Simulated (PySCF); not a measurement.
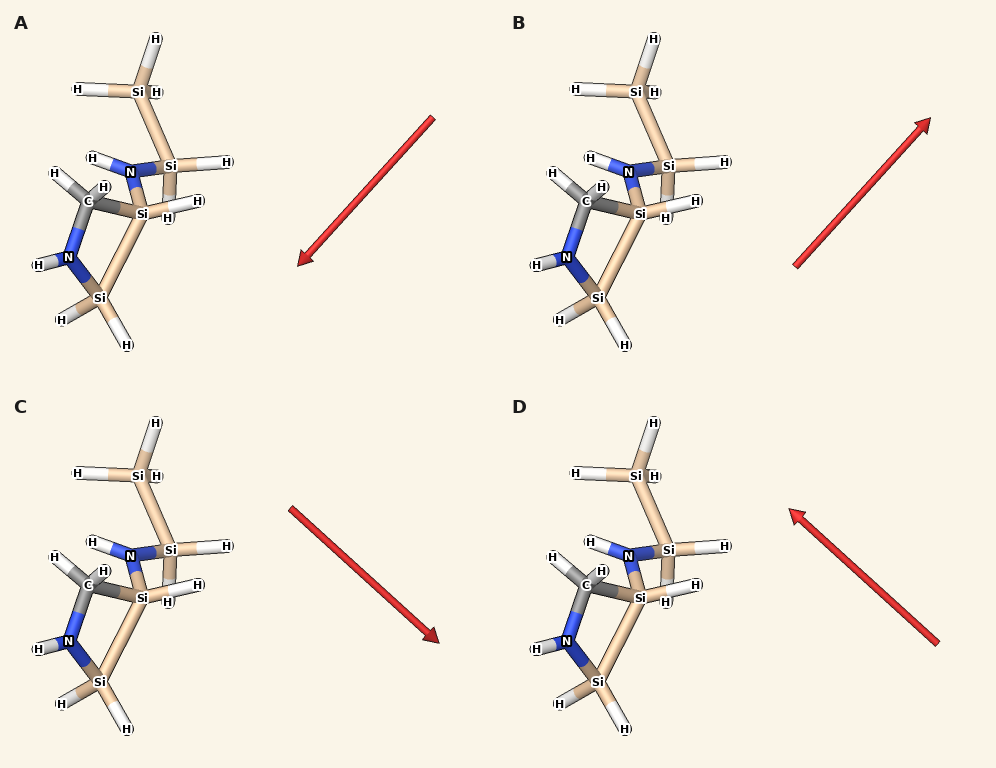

The same molecule four times, each with an arrow. The computed structure is the end point of a GFN2-xTB optimisation. No frequency run is at hand to confirm it as a minimum. Method: PBE0/pcSseg-1, gas phase (PySCF 2.14.0).

Question: Which arrow points along the dipole moment, from the negative to the positive end?

Answer: D. The dipole moment is 1.08 D.

The geometry is semi-empirical. Around Si such bond lengths and angles can be off by a tenth of an ångström or more and by several degrees, and values that hang on the shape move with them.

The PBE0/pcSseg-1 NMR shielding run behind this (19 atoms in its input) took 2.2 min of wall time on one thread of Intel Xeon at 2.5 GHz, with a peak memory of 0.94 GiB. The host was shared, so the time is rough.
